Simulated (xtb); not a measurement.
## Calculation of the molecule and its ions of C$_{4}$H$_{10}$B$_{4}$

- system: C$_{4}$H$_{10}$B$_{4}$
- method: GFN1-xTB (xtb 6.7.1 later snapshot)

The geometry was optimised with GFN1-xTB.

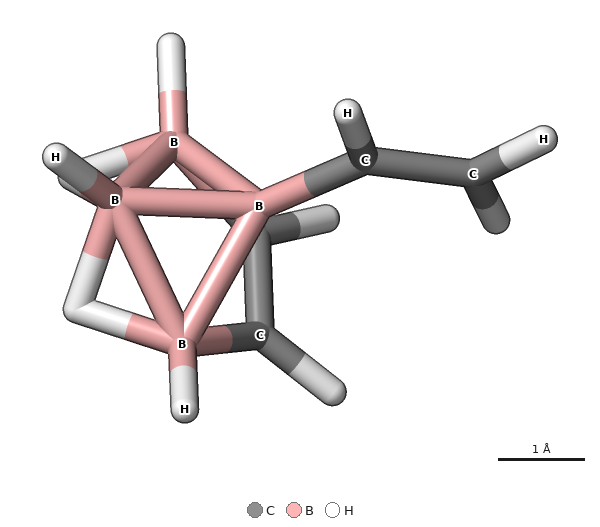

Fig. 1: The structure (stick view, seen at a tilt). Bond lengths as drawn: B–B 1.72 to 1.86 Å, B–C 1.51 to 1.55 Å, B–H 1.18 to 1.37 Å, C–C 1.33 to 1.43 Å and C–H 1.08 to 1.09 Å.

### The input (mol.xyz)
```
18

C     -1.18473    -0.85199    -0.46172
B     -1.69361     0.21133     0.47789
B      0.24266     0.96172    -1.45832
B     -0.64439     1.68081     0.01576
B      0.15365     0.17679     0.23017
C     -0.21236    -0.47511    -1.43378
H     -1.33336    -1.91008    -0.27639
H     -2.30834     0.07613     1.47019
H      1.17177     1.42470    -2.00898
H     -0.52436     2.72535     0.54063
C      1.27472    -0.38295     1.13486
C      1.76746    -1.61702     1.09950
H      1.68302     0.31808     1.85988
H      1.40408    -2.36107     0.40113
H      2.55644    -1.94710     1.76355
H      0.33086    -1.26491    -1.94086
H     -1.97939     1.37058    -0.06967
H     -0.70414     1.86475    -1.34383
```

### File input.inp
```
$chrg 0
$spin 0
$end
```

Run on 1 thread of Arm Neoverse V1, 24 GiB of memory available, shared host.

Run as:
```bash
xtb --vipea --acc 10 -I input.inp --gfn 1 -- mol.xyz > mol.out
```

### Log
```
* xtb version 6.7.1
   ID    Z sym.   atoms
    1    6 C      1, 6, 11, 12
    2    5 B      2-5
    3    1 H      7-10, 13-18

           -------------------------------------------------
          |                Calculation Setup                |
           -------------------------------------------------

          program call               : xtb --vipea --acc 10 -I input.inp --gfn 1 -- mol.xyz
          coordinate file            : mol.xyz
          omp threads                :                     1

molecular fragmentation (1/2 indicates fragments):
111111111122222112
# atoms in fragment 1/2:    12     6
 fragment masses (1/2) :       73.31       28.05
CMA distance (Bohr)    :   5.321
constraining FC (au)   :  0.0500

           -------------------------------------------------
          |                 G F N 1 - x T B                 |
           -------------------------------------------------

      * Hamiltonian:
        H0-scaling (s, p, d)           1.850000    2.250000    2.000000
        zeta-weighting                 0.000000
      * Dispersion:
        s8                             2.400000
        a1                             0.630000
        a2                             5.000000
        s9                             0.000000
      * Repulsion:
        kExp                           1.500000
        rExp                           1.000000
      * Coulomb:
        alpha                          2.000000
        third order                    atomic
        anisotropic                    false
      * Halogen bond correction:
        rad-scale                      1.300000
        damping                        0.440000

          ...................................................
          :                      SETUP                      :
          :.................................................:
          :  # basis functions                  52          :
          :  # atomic orbitals                  52          :
          :  # shells                           36          :
          :  # electrons                        38          :
          :  # halogen bonds                     0          :
          :  max. iterations                   250          :
          :  Hamiltonian                  GFN1-xTB          :
          :  restarted?                      false          :
          :  GBSA solvation                  false          :
          :  PC potential                    false          :
          :  electronic temp.          300.0000000     K    :
          :  accuracy                   10.0000000          :
          :  -> integral cutoff          0.2000000E+02      :
          :  -> integral neglect         0.1000000E-06      :
          :  -> SCF convergence          0.1000000E-04 Eh   :
          :  -> wf. convergence          0.2000000E-03 e    :
          :  Broyden damping             0.4000000          :
          :  net charge                          0          :
          :  unpaired electrons                  0          :
          ...................................................

 iter      E             dE          RMSdq      gap      omega  full diag
   1    -19.6039806 -0.196040E+02  0.970E+00    3.80       0.0  T
   2    -19.6514969 -0.475163E-01  0.578E+00    4.00       1.0  T
   3    -19.6517380 -0.241135E-03  0.862E-01    4.23       1.0  T
   4    -19.6558933 -0.415524E-02  0.218E-01    4.18       1.0  T
   5    -19.6561934 -0.300106E-03  0.285E-02    4.13       1.0  T
   6    -19.6561988 -0.544968E-05  0.820E-03    4.13       2.9  T
   7    -19.6561995 -0.630970E-06  0.116E-03    4.13      20.2  T
   8    -19.6561995 -0.117434E-07  0.354E-04    4.13      66.5  T

   *** convergence criteria satisfied after 8 iterations ***

         #    Occupation            Energy/Eh            Energy/eV
      -------------------------------------------------------------
         1        2.0000           -0.6505883             -17.7034
       ...           ...                  ...                  ...
        13        2.0000           -0.4659173             -12.6783
        14        2.0000           -0.4651433             -12.6572
        15        2.0000           -0.4612890             -12.5523
        16        2.0000           -0.4486817             -12.2093
        17        2.0000           -0.4470363             -12.1645
        18        2.0000           -0.4413363             -12.0094
        19        2.0000           -0.3990633             -10.8591 (HOMO)
        20                         -0.2471243              -6.7246 (LUMO)
        21                         -0.2158354              -5.8732
        22                         -0.1973024              -5.3689
        23                         -0.1178224              -3.2061
        24                         -0.0949063              -2.5825
       ...                                ...                  ...
        52                          0.6029011              16.4058
      -------------------------------------------------------------
                  HL-Gap            0.1519391 Eh            4.1345 eV
             Fermi-level           -0.3230938 Eh           -8.7918 eV

 SCC (total)                   0 d,  0 h,  0 min,  0.014 sec
 SCC setup                      ...        0 min,  0.000 sec (  1.088%)
 Dispersion                     ...        0 min,  0.000 sec (  0.433%)
 classical contributions        ...        0 min,  0.000 sec (  0.124%)
 integral evaluation            ...        0 min,  0.003 sec ( 22.308%)
 iterations                     ...        0 min,  0.004 sec ( 27.199%)
 molecular gradient             ...        0 min,  0.007 sec ( 47.288%)
 printout                       ...        0 min,  0.000 sec (  1.408%)

         :::::::::::::::::::::::::::::::::::::::::::::::::::::
         ::                     SUMMARY                     ::
         :::::::::::::::::::::::::::::::::::::::::::::::::::::
         :: total energy             -19.353480887787 Eh    ::
         :: gradient norm              0.000031298416 Eh/a0 ::
         :: HOMO-LUMO gap              4.134472197519 eV    ::
         ::.................................................::
         :: SCC energy               -19.656199473024 Eh    ::
         :: -> electrostatic           0.003279248516 Eh    ::
         :: repulsion energy           0.310868132394 Eh    ::
         :: dispersion energy         -0.008149547158 Eh    ::
         :: halogen bond corr.         0.000000000000 Eh    ::
         :: add. restraining           0.000000000000 Eh    ::
         :: total charge               0.000000000000 e     ::
         :::::::::::::::::::::::::::::::::::::::::::::::::::::

           -------------------------------------------------
          |        vertical delta SCC IP calculation        |
           -------------------------------------------------

 iter      E             dE          RMSdq      gap      omega  full diag
   1    -19.1457097 -0.191457E+02  0.880E-01    4.13       0.0  T
   2    -19.1571278 -0.114181E-01  0.513E-01    4.25       1.0  T
   3    -19.1579523 -0.824479E-03  0.296E-01    4.15       1.0  T
   4    -19.1581065 -0.154255E-03  0.183E-01    4.25       1.0  T
   5    -19.1583197 -0.213217E-03  0.291E-02    4.20       1.0  T
   6    -19.1583282 -0.841739E-05  0.341E-03    4.21       6.9  T
   7    -19.1583282 -0.728192E-07  0.114E-03    4.21      20.6  T
   8    -19.1583282 -0.499347E-08  0.311E-04    4.21      75.9  T
     SCC iter.                  ...        0 min,  0.003 sec
     gradient                   ...        0 min,  0.007 sec
------------------------------------------------------------------------
empirical IP shift (eV):    4.8455
delta SCC IP (eV):    8.7023
------------------------------------------------------------------------
           -------------------------------------------------
          |        vertical delta SCC EA calculation        |
           -------------------------------------------------

 iter      E             dE          RMSdq      gap      omega  full diag
   1    -19.7287679 -0.197288E+02  0.197E+00    0.76       0.0  T
   2    -19.7338394 -0.507146E-02  0.148E+00    0.32       1.0  T
   3    -19.7521052 -0.182658E-01  0.141E+00    0.84       1.0  T
   4    -19.7876192 -0.355140E-01  0.632E-01    0.39       1.0  T
   5    -19.7725825  0.150367E-01  0.762E-01    0.30       1.0  T
   6    -19.7800747 -0.749216E-02  0.608E-01    0.43       1.0  T
   7    -19.7928117 -0.127370E-01  0.829E-02    0.32       1.0  T
   8    -19.7928658 -0.541193E-04  0.586E-02    0.32       1.0  T
   9    -19.7929949 -0.129103E-03  0.909E-03    0.32       2.6  T
  10    -19.7929928  0.213375E-05  0.104E-02    0.32       2.3  T
  11    -19.7929962 -0.349420E-05  0.400E-03    0.32       5.9  T
  12    -19.7929968 -0.598515E-06  0.357E-04    0.32      66.1  T
  13    -19.7929968 -0.148131E-08  0.848E-05    0.32     277.9  T
     SCC iter.                  ...        0 min,  0.005 sec
     gradient                   ...        0 min,  0.007 sec
------------------------------------------------------------------------
empirical EA shift (eV):    4.8455
delta SCC EA (eV):   -1.1231
------------------------------------------------------------------------
           -------------------------------------------------
          |                Property Printout                |
           -------------------------------------------------

    * Orbital Energies and Occupations

         #    Occupation            Energy/Eh            Energy/eV
      -------------------------------------------------------------
         1        2.0000           -0.4585777             -12.4785
       ...           ...                  ...                  ...
         8        2.0000           -0.3576202              -9.7313
         9        2.0000           -0.3456434              -9.4054
        10        2.0000           -0.3246333              -8.8337
        11        2.0000           -0.3014213              -8.2021
        12        2.0000           -0.2909835              -7.9181
        13        2.0000           -0.2843026              -7.7363
        14        2.0000           -0.2793992              -7.6028
        15        2.0000           -0.2782664              -7.5720
        16        2.0000           -0.2511943              -6.8353
        17        2.0000           -0.2450311              -6.6676
        18        2.0000           -0.2381765              -6.4811
        19        2.0000           -0.2004408              -5.4543
        20        0.9977           -0.0317052              -0.8627 (HOMO)
        21        0.0022           -0.0200957              -0.5468 (LUMO)
        22        0.0001           -0.0174280              -0.4742
        23                          0.0622174               1.6930
        24                          0.0792630               2.1569
        25                          0.0837033               2.2777
        26                          0.0933750               2.5409
        27                          0.0966035               2.6287
        28                          0.0994749               2.7069
        29                          0.1022909               2.7835
        30                          0.1134069               3.0860
        31                          0.1199965               3.2653
       ...                                ...                  ...
        52                          0.8060294              21.9332
      -------------------------------------------------------------
                  HL-Gap            0.0116095 Eh            0.3159 eV
             Fermi-level           -0.0710007 Eh           -1.9320 eV

  Mulliken/CM5 charges         n(s)   n(p)   n(d)
     1     -0.16198 -0.10389   1.058  3.104  0.000
     2      0.02152 -0.24881   0.923  2.056  0.000
     3      0.02185 -0.24852   0.923  2.055  0.000
     4      0.07670 -0.17214   0.941  1.982  0.000
     5      0.11696 -0.04992   0.952  1.931  0.000
     6     -0.15783 -0.09974   1.059  3.099  0.000
     7     -0.00913  0.05341   1.009  0.000  0.000
     8     -0.11741 -0.00641   1.117  0.000  0.000
     9     -0.11719 -0.00619   1.117  0.000  0.000
    10     -0.11186 -0.00034   1.112  0.000  0.000
    11     -0.21281 -0.19946   1.035  3.178  0.000
    12     -0.21453 -0.31056   0.995  3.220  0.000
    13     -0.03378  0.02700   1.034  0.000  0.000
    14     -0.02508  0.02990   1.025  0.000  0.000
    15     -0.04351  0.00922   1.044  0.000  0.000
    16     -0.00885  0.05370   1.009  0.000  0.000
    17     -0.01159  0.13631   1.012  0.000  0.000
    18     -0.01148  0.13644   1.011  0.000  0.000

Wiberg/Mayer (AO) data.
largest (>0.10) Wiberg bond orders for each atom

 ---------------------------------------------------------------------------
     #   Z sym  total        # sym  WBO       # sym  WBO       # sym  WBO
 ---------------------------------------------------------------------------
     1   6      3.893 --     2      1.158     6      1.108     7      0.975
                             5      0.379
     2   5      3.636 --     1      1.158     8      0.942    17      0.492
                             4      0.445     5      0.443
     3   5      3.636 --     6      1.163     9      0.942    18      0.492
                             4      0.444     5      0.441
     4   5      3.580 --    10      0.938     5      0.703    18      0.456
                            17      0.456     2      0.445     3      0.444
     5   5      3.525 --    11      1.098     4      0.703     2      0.443
                             3      0.441     6      0.385     1      0.379
     6   6      3.899 --     3      1.163     1      1.108    16      0.975
                             5      0.385
     7   1      1.009 --     1      0.975
     8   1      0.985 --     2      0.942
     9   1      0.985 --     3      0.942
    10   1      0.985 --     4      0.938
    11   6      3.893 --    12      1.590     5      1.098    13      0.967
    12   6      3.828 --    11      1.590    15      0.980    14      0.980
    13   1      1.008 --    11      0.967
    14   1      1.007 --    12      0.980
    15   1      1.010 --    12      0.980
    16   1      1.009 --     6      0.975
    17   1      1.029 --     2      0.492     4      0.456
    18   1      1.029 --     3      0.492     4      0.456
 ---------------------------------------------------------------------------

Topologies differ in total number of bonds
Writing topology from bond orders to xtbtopo.mol

 dipole moment from electron density (au)
     X       Y       Z
  -0.9548   0.9394  -0.5959  total (Debye):    3.726

           -------------------------------------------------
          | TOTAL ENERGY              -19.490278264326 Eh   |
          | GRADIENT NORM               0.143641814693 Eh/α |
          | HOMO-LUMO GAP               0.315910072060 eV   |
           -------------------------------------------------

------------------------------------------------------------------------
------------------------------------------------------------------------
 total:
 *  cpu-time:     0 d,  0 h,  0 min,  0.051 sec
 * ratio c/w:     1.000 speedup
 SCF:
 *  cpu-time:     0 d,  0 h,  0 min,  0.043 sec
 * ratio c/w:     1.000 speedup
```

### Standard error
```
normal termination of xtb
```

### Key numbers

- outcome: converged
- electrons treated: 38
- total energy: −19.353481 hartree
- dispersion energy: −0.008150 hartree
- basis functions: 52
- peak memory: 0.069 GiB

### Notes

Settings chosen away from the usual ones: method = gfn1-xtb; task = vipea; x = {"accuracy": 10}; geo = {"prev": "A"}. These settings are looser than, or depart from, a standard set-up, so the numbers are not reference values for this system.
